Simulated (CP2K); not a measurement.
# BSi3H8 (SMILES [SiH2]B([SiH3])[SiH3]) at MNDO

Aim: the vertical ionisation energy of BSi3H8 at MNDO, from 2 runs. 

Program for the calculation: CP2K 2026.2.

3 further runs of the same task are left out: 3 set aside as unsound or not needed.

### 1 The system as given

BSi3H8: 12 atoms, total charge 0, spin state doublet. As SMILES, `[SiH2]B([SiH3])[SiH3]`. Geometry: relaxed at GFN2-xTB.

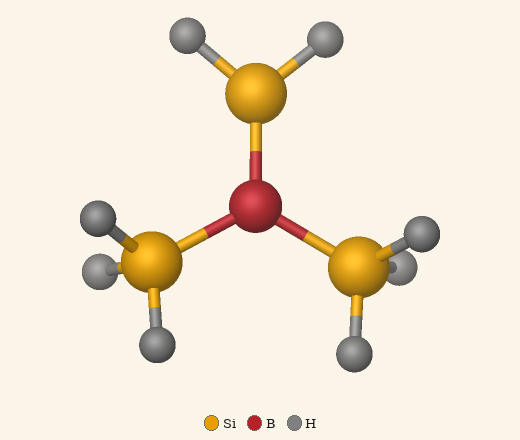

The structure, seen from a chosen angle (silicon amber, boron red, hydrogen grey).

### 2 Energy and gradient at MNDO

The input, gas.inp:

```
&global
  project gas
  run_type ENERGY_FORCE
  print_level MEDIUM
&end global
&force_eval
  method QS
  &dft
    charge 0
    multiplicity 2
    uks T
    &qs
      method MNDO
      eps_default 1.0E-10
      &se
        &coulomb
          cutoff [angstrom] 50
          rc_range [angstrom] 0
        &end coulomb
        &exchange
          cutoff [angstrom] 50
          rc_range [angstrom] 0
        &end exchange
      &end se
    &end qs
    ! no periodic images
    &poisson
      periodic NONE
      poisson_solver ANALYTIC
    &end poisson
    ! SCF settings
    &scf
      scf_guess ATOMIC
      eps_scf 1.0E-07
      max_scf 80
      &diagonalization
        algorithm STANDARD
      &end diagonalization
      &mixing
        method DIRECT_P_MIXING
        alpha 0.4
      &end mixing
    &end scf
    &print
      &moments
        periodic F
        reference COM
        max_moment 1
      &end moments
      &mo ON
        energies T
        occupation_numbers T
        ndigits 6
        &each
          qs_scf 0
        &end each
        add_last NUMERIC
      &end mo
      &hirshfeld OFF
      &end hirshfeld
    &end print
  &end dft
  &subsys
    &cell
      abc [angstrom] 12.1 11.9 13.5
      periodic NONE
    &end cell
    &coord
      UNIT bohr
      Si    -2.4559259     2.9502971    -0.5455261
      B     -0.1761981     0.2579665    -0.0353946
      Si     0.1667683    -1.2560254     3.3585724
      Si     1.7910824    -1.0610812    -2.9198725
      H     -3.0491487     4.3507731    -2.8884275
      H     -4.1169951     4.2370494     1.2942356
      H      2.3551846    -2.9385052     3.7491410
      H     -2.0306241    -2.8199249     4.1122708
      H      0.3699517     0.6145389     5.4325469
      H      3.2894841     0.8915350    -4.2565325
      H      0.2101564    -2.1647380    -4.9511958
      H      3.6463021    -3.0618854    -2.3498366
    &end coord
    &topology
      &center_coordinates
      &end center_coordinates
    &end topology
  &end subsys
  &print
    &forces ON
    &end forces
  &end print
&end force_eval
```

Run with:

```
$ OMP_NUM_THREADS=1 cp2k.psmp -i gas.inp -o gas.out
```

The program printed:

```text
CP2K| version string:                                       CP2K version 2026.2
[...]
 GLOBAL| Method name                                                        CP2K
[...]
 GLOBAL| Run type                                                   ENERGY_FORCE
[...]
                             - Atoms:                                         12
[...]
                             - Spherical basis functions:                     24
[...]
 Number of electrons:                                                         12
[...]
     1 P_Mix/Diag. 0.40E+00    0.0     0.38326046       -11.2030567786 -1.12E+01
[...]
    31 DIIS/Diag.  0.69E-07    0.0     0.00000009       -16.2743788875 -1.31E-13
  *** SCF run converged in    31 steps ***
  Core-core repulsion energy [eV]:                           1080.33179730360985
  Core Hamiltonian energy [eV]:                              -563.43576304041960
  Two-electron integral energy [eV]:                        -1919.48881039737148
  Electronic energy [eV]:                                   -1523.18016823910534
  Total energy [eV]:                                         -442.84837093549550
  Atomic reference energy [eV]:                               446.14448817796477
  Heat of formation [kcal/mol]:                                76.01027535179001
[...]
 SE_DIPOLE| Moment [Debye]          2.11912057      -2.57804132       0.46420936
 SE_DIPOLE| Derivative [a.u.]       0.00000000       0.00000000       0.00000000
 ENERGY| Total FORCE_EVAL ( QS ) energy [hartree]            -16.274378887525689
 FORCES| Atomic forces [hartree/bohr]
 FORCES|   Atom     x               y               z               |f|
 FORCES|      1 -3.56580700E-03  4.88398230E-03 -7.41786951E-04   6.09249625E-03
 FORCES|      2 -8.23310388E-03  8.01295156E-03 -1.97958652E-03   1.16580511E-02
 FORCES|      3 -5.72491329E-04 -6.56506691E-03  1.54913292E-02   1.68347596E-02
 FORCES|      4  7.78536344E-03 -4.53589230E-03 -1.42671113E-02   1.68741420E-02
 FORCES|      5  1.20587878E-02 -2.21117042E-02  2.73625465E-02   3.71893907E-02
 FORCES|      6  2.38786946E-02 -2.08332844E-02 -1.93337359E-02   3.71215724E-02
 FORCES|      7 -2.35186682E-02  2.05289212E-02 -9.45689505E-03   3.26189703E-02
 FORCES|      8  2.29946247E-02  1.94032516E-02 -1.38130221E-02   3.31064724E-02
 FORCES|      9 -2.44576513E-03 -1.73358092E-02 -2.77972169E-02   3.28511387E-02
 FORCES|     10 -1.92043943E-02 -1.86908602E-02  1.92412068E-02   3.29906207E-02
 FORCES|     11  1.35815393E-02  1.39805023E-02  2.66720835E-02   3.30350222E-02
 FORCES|     12 -2.27587799E-02  2.32630083E-02 -1.37781129E-03   3.25734245E-02
 FORCES| Sum    -4.02455846E-16  4.16333634E-17 -2.22044605E-16
[...]
```

Wall time 1.1 s (1 thread of Intel Xeon Platinum 8259CL at 2.50GHz (Skylake/Cascade Lake), shared host); peak memory 0.19 GiB.

### 3 The singlet cation at the same level

The input, gas.inp:

```
&GLOBAL
  PROJECT_NAME gas
  RUN_TYPE ENERGY_FORCE
  PRINT_LEVEL MEDIUM
&END

&FORCE_EVAL
  METHOD QUICKSTEP
  &DFT
    CHARGE 1
    &QS
      METHOD MNDO
      EPS_DEFAULT 1.0E-10
      &SE
        &COULOMB
          CUTOFF [angstrom] 50
          RC_RANGE [angstrom] 0
        &END
        &EXCHANGE
          CUTOFF [angstrom] 50
          RC_RANGE [angstrom] 0
        &END
      &END
    &END
    &POISSON
      PERIODIC NONE
      POISSON_SOLVER ANALYTIC
    &END
    &SCF
      SCF_GUESS ATOMIC
      EPS_SCF 1.0E-07
      MAX_SCF 80
      ADDED_MOS 2
      &DIAGONALIZATION
        ALGORITHM STANDARD
      &END
      &MIXING
        METHOD DIRECT_P_MIXING
        ALPHA 0.4
      &END
    &END
    &PRINT
      &MOMENTS
        PERIODIC F
        REFERENCE COM
        MAX_MOMENT 1
      &END
      &MO ON
        ENERGIES T
        OCCUPATION_NUMBERS T
        NDIGITS 6
        &EACH
          QS_SCF 0
        &END
        ADD_LAST NUMERIC
      &END
      &HIRSHFELD OFF
      &END
    &END
  &END
  &SUBSYS
    &CELL
      ABC 12.1 11.9 13.5
      PERIODIC NONE
    &END
    &COORD
      UNIT bohr
      Si    -2.4559259     2.9502971    -0.5455261
      B     -0.1761981     0.2579665    -0.0353946
      Si     0.1667683    -1.2560254     3.3585724
      Si     1.7910824    -1.0610812    -2.9198725
      H     -3.0491487     4.3507731    -2.8884275
      H     -4.1169951     4.2370494     1.2942356
      H      2.3551846    -2.9385052     3.7491410
      H     -2.0306241    -2.8199249     4.1122708
      H      0.3699517     0.6145389     5.4325469
      H      3.2894841     0.8915350    -4.2565325
      H      0.2101564    -2.1647380    -4.9511958
      H      3.6463021    -3.0618854    -2.3498366
    &END
    &TOPOLOGY
      &CENTER_COORDINATES
      &END
    &END
  &END
  &PRINT
    &FORCES ON
    &END
  &END
&END
```

Run with:

```
$ OMP_NUM_THREADS=1 cp2k.psmp -i gas.inp -o gas.out
```

The program printed:

```text
CP2K| version string:                                       CP2K version 2026.2
[...]
 GLOBAL| Method name                                                        CP2K
[...]
 GLOBAL| Run type                                                   ENERGY_FORCE
[...]
                             - Atoms:                                         12
[...]
                             - Spherical basis functions:                     24
[...]
 Number of electrons:                                                         22
[...]
     1 P_Mix/Diag. 0.40E+00    0.0     0.88252043       -10.9119816816 -1.09E+01
[...]
    23 DIIS/Diag.  0.30E-07    0.0     0.00000006       -15.9947531937  3.20E-14
  *** SCF run converged in    23 steps ***
  Core-core repulsion energy [eV]:                           1080.33179730360985
  Core Hamiltonian energy [eV]:                              -546.69961766407755
  Two-electron integral energy [eV]:                        -1937.74309696847172
  Electronic energy [eV]:                                   -1515.57116614831352
  Total energy [eV]:                                         -435.23936884470356
  Atomic reference energy [eV]:                               446.14448817796477
  Heat of formation [kcal/mol]:                               251.47804592179509
[...]
 SE_DIPOLE| Moment [Debye]          4.14733135      -4.88338554       0.92737409
 SE_DIPOLE| Derivative [a.u.]       0.00000000       0.00000000       0.00000000
 ENERGY| Total FORCE_EVAL ( QS ) energy [hartree]            -15.994753193701975
 FORCES| Atomic forces [hartree/bohr]
 FORCES|   Atom     x               y               z               |f|
 FORCES|      1 -4.29238178E-02  5.23929523E-02 -9.50038659E-03   6.83939539E-02
 FORCES|      2  1.15705764E-02 -1.70866114E-02  2.36745496E-03   2.07710223E-02
 FORCES|      3  6.52362112E-03 -2.19609565E-02  4.42925046E-02   4.98664938E-02
 FORCES|      4  2.78216392E-02 -1.91210445E-02 -3.68486524E-02   4.99748049E-02
 FORCES|      5  1.43775548E-02 -2.61667958E-02  3.13026372E-02   4.32581828E-02
 FORCES|      6  2.78719086E-02 -2.46944718E-02 -2.18756471E-02   4.31880094E-02
 FORCES|      7 -2.48622488E-02  2.31147479E-02 -1.39463160E-02   3.67004458E-02
 FORCES|      8  2.23314955E-02  2.26119497E-02 -1.93699508E-02   3.72181536E-02
 FORCES|      9 -3.78152298E-03 -1.51654388E-02 -3.36937607E-02   3.71424280E-02
 FORCES|     10 -2.32717140E-02 -1.66670117E-02  2.37884911E-02   3.72190040E-02
 FORCES|     11  1.03695017E-02  1.69616997E-02  3.14613665E-02   3.72161713E-02
 FORCES|     12 -2.60269936E-02  2.57809809E-02  2.02225923E-03   3.66899564E-02
 FORCES| Sum    -3.46944695E-16  3.74700271E-16 -9.71445147E-17
[...]
```

Run time: 1 s. Hardware: 1 thread of Intel Xeon Platinum 8259CL at 2.50GHz (Skylake/Cascade Lake), shared host; peak memory 0.19 GiB.

### 4 What came out

At MNDO:

| quantity | value |
| --- | --- |
| doublet BSi3H8: total energy | -16.27438 Eh |
| doublet BSi3H8: dipole moment | 3.37 D |
| doublet BSi3H8: HOMO energy (highest over α and β) | -7.97 eV |
| doublet BSi3H8: heat of formation at this unrelaxed shape | 76.0 kcal/mol |
| doublet BSi3H8: largest force on an atom | 1.912 eV/Å |
| singlet cation: total energy | -15.99475 Eh |
| singlet cation: HOMO energy | -14.71 eV |
| singlet cation: LUMO energy | -7.24 eV |
| singlet cation: HOMO–LUMO gap | 7.47 eV |
| singlet cation: heat of formation at this unrelaxed shape | 251.5 kcal/mol |
| singlet cation: largest force on an atom | 3.517 eV/Å |
| vertical ionisation energy (to the singlet cation) | 7.609 eV |

**Reading.** The vertical ionisation energy comes to 7.61 eV (175 kcal/mol). The largest force (doublet BSi3H8) is 1.91 eV/Å: the shape isn't a stationary point for this species at this level. Only the singlet of the ionised species was computed; a triplet could lie lower.
